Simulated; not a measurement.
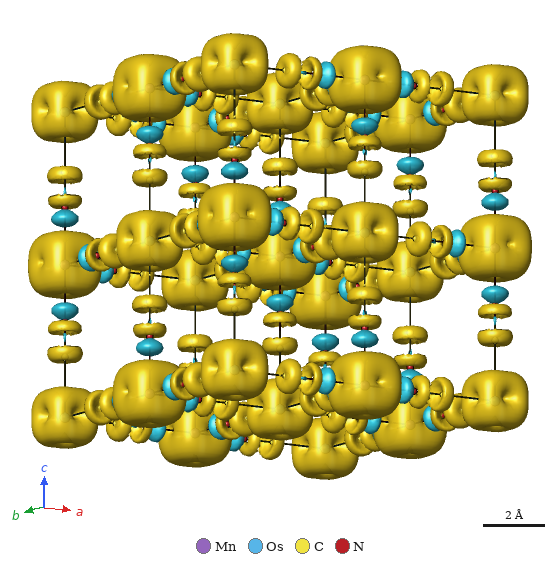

*MnOsC$_{6}$N$_{6}$. Isosurfaces of the spin density at +0.02 (yellow) and −0.02 e/Å³ (cyan), seen at an oblique angle. Sticks mark near contacts.*

Space group Fm-3m; a structure generated by program, which may or may not match a known phase; spin-polarised.

These are results of DFT PBE, scalar-relativistic, plane waves, PAW, not measurements.

In a PAW calculation such maps are meaningful between the atoms, not at the nuclei.

Where is the spin, and how is it ordered?

Answer. The largest spin moments sit on Mn: +2.0 μB (×4) in one cell of 56 atoms, with smaller moments on other sites: Os (up to +0.21 μB): parallel main moments (a ferromagnetic arrangement) in this solution. The cell of the calculation (14 atoms) carries 3.0 μB of net spin moment.

Time and hardware: the PBE cell relaxation behind this (14 atoms in its input) took 39 s (wall time) on one thread of AMD EPYC 9R45 (Zen 5), with a peak memory of 0.88 GiB. The host was shared, and the program was a development build.
